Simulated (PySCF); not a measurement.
## Electronic structure of C4H4F4OS (SMILES FC(F)C(F)(F)O[C@H]1CS1) in real space

The calculation's input:

```
{"job": {"kind": "uv", "xc": "PBE0", "basis": "def2-SVPD", "nstates": 6, "ntriplets": 2}, "charge": 0, "multiplicity": 1}
F     -2.271212     1.712952     0.129890
C     -2.289660     0.371058     0.123092
F     -2.398553    -0.042278     1.393596
C     -0.977309    -0.165252    -0.496192
F     -1.072130    -1.516384    -0.601955
F     -0.917253     0.259235    -1.793556
O      0.081191     0.233657     0.210832
C      1.347243    -0.183252    -0.246220
C      2.474140     0.098752     0.667237
S      2.068101    -1.648760     0.500137
H     -3.159466     0.020027    -0.452582
H      1.467987    -0.087876    -1.321101
H      2.228412     0.538533     1.623769
H      3.417830     0.409116     0.240886
```

Command:

```sh
OMP_NUM_THREADS=1 python probes_run.py task.json out
```

Geometry: GFN2-xTB.

Theory: PySCF 2.14.0, PBE0/def2-SVPD, SCF density, gas phase.

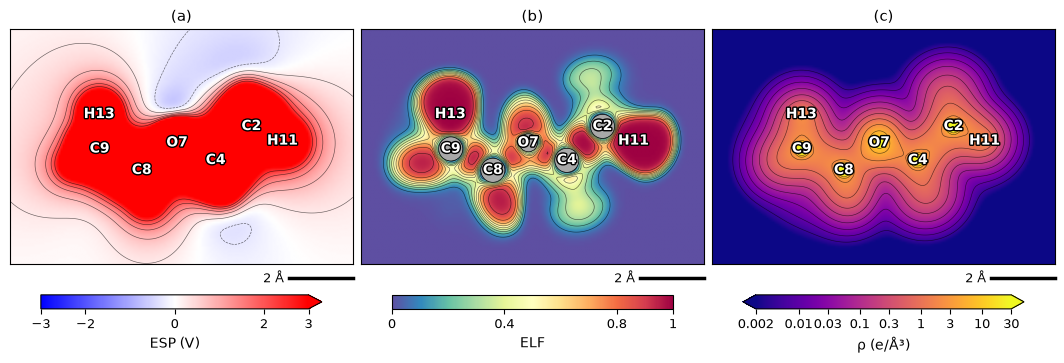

Figure 1. (a) electrostatic potential; (b) ELF; (c) electron density on the plane of atoms C8, C9 and H13. Grey discs cover the atomic cores in the ELF map.

> What does the map show?

The plane passes through C, O and H nuclei. C–O (1.33 Å): the density is about 2.5 e/Å³ at the midpoint; the ELF peaks at about 0.90 between the atoms: a polar covalent bond. C–C (1.48 Å): the density is about 1.8 e/Å³ at the midpoint; the ELF peaks at about 0.95 between the atoms (a shared electron pair). C–H (1.10 Å): the density is about 2.1 e/Å³ at the midpoint; the ELF climbs to about 1 towards the hydrogen, as it does in any bond to H; a covalent bond by its length. C–O (1.41 Å): ρ at the midpoint is about 2 e/Å³, with its minimum of 1.7 e/Å³ about 0.5 Å from C; the ELF peaks at about 0.90 between the atoms: a polar covalent bond. C–C (1.55 Å): ρ at the midpoint is about 1.8 e/Å³; the ELF peaks at about 1 between the atoms: a covalent bond. The ELF also peaks beside O7, away from the bonds: lone-pair regions. In this plane, outside the dense part of the molecule, the potential is most negative (−0.7 V) near O7.

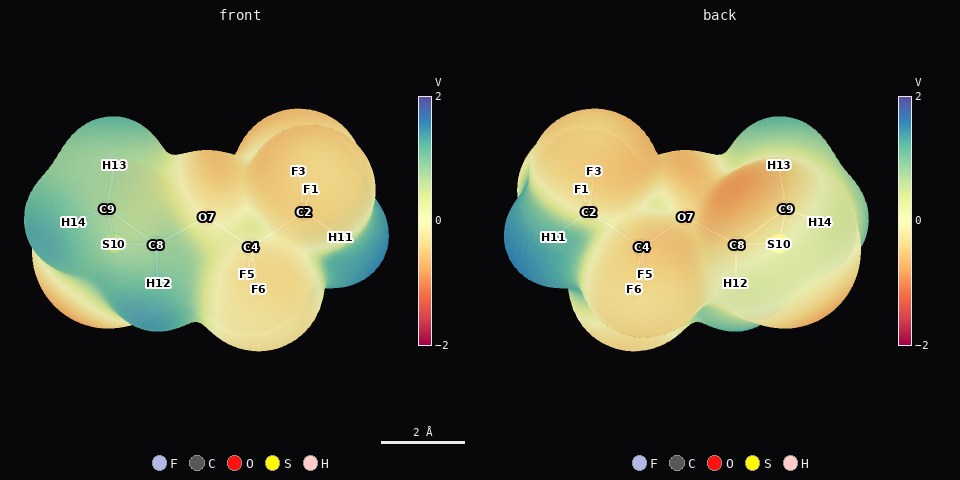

Figure 2. The molecular electrostatic potential painted on the density surface at 0.002 e/bohr³, seen from the front and from behind; red is negative and blue positive.

> Where is the surface potential most negative and most positive?

The most negative region (about −0.9 V) lies over S10, the most positive (about +1.6 V) over H11.

> What dipole moment does the calculation give?

Its dipole moment is 1.49 D.

A run of the TDDFT PBE0/def2-SVPD calculation behind this (14 atoms in its input) took 60 s on one thread of Intel Xeon Platinum 8488C, with a peak memory of 1 GiB. The host was shared, so the time is rough.
